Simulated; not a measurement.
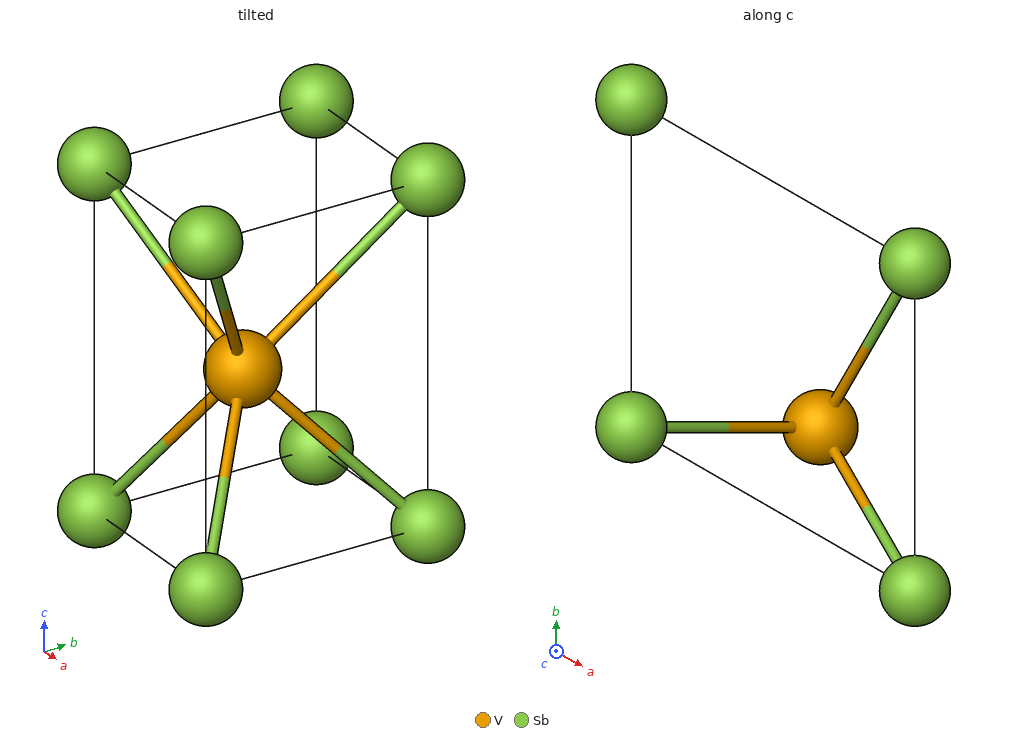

The crystal in a ball-and-stick representation, seen slightly off an axis and along the c axis. One conventional unit cell is framed, with atoms on its boundary repeated. Cell: a = 3.46 Å, b = 3.46 Å, c = 3.65 Å, α = 90.00°, β = 90.00°, γ = 120.00°.

The structure was taken from a structure type filled with these elements by a generator (whether the compound takes this form wasn't checked). Earlier steps of the study may have refined or changed the cell and positions. The program was used for an electronic-structure calculation on it.

What can be read from this drawing?

The stoichiometry is VSb. It is primitive hexagonal, space group P-6m2 (No. 187). The prototype is tungsten carbide (WC) type. The cell comprises 1 formula unit: 1 V, 1 Sb. Each V is bonded to six Sb in a trigonal prismatic arrangement at about 2.7 Å. Around each Sb lie six V in a trigonal prismatic arrangement at about 2.7 Å. The bonds build a three-dimensional framework.

Level of theory and settings: DFT PBE, scalar-relativistic, plane waves, PAW, E_cut = 420 eV, k-point mesh 18×18×16, Gaussian smearing of 0.1 eV, no spin polarisation.

What is the electronic character?

A metal: bands cross the Fermi level.

Predict the Bader charges.

V +0.75 e; Sb -0.75 e.

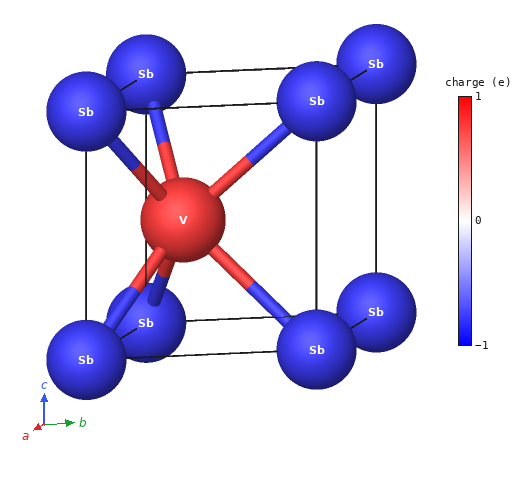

The atoms coloured by those charges. The run's cell of 2 atoms is drawn.

Is this an equilibrium geometry for the method given?

Yes. All forces vanish to within 0.01 eV/Å. The pressure is 0.0 GPa, close to zero.

Time and hardware: the PBE single point behind this (2 atoms in its input) took 63 s (wall time) on one thread of Intel Xeon at 2.8 GHz (Skylake/Cascade Lake), with a peak memory of 0.61 GiB. Launch command: `dft run input.yaml --threads 1 --pin off --max-ram 2048MiB --backend cpu --events-out ev --progress --plain --runs-dir out`. The host was shared with other jobs. The program was a development build.
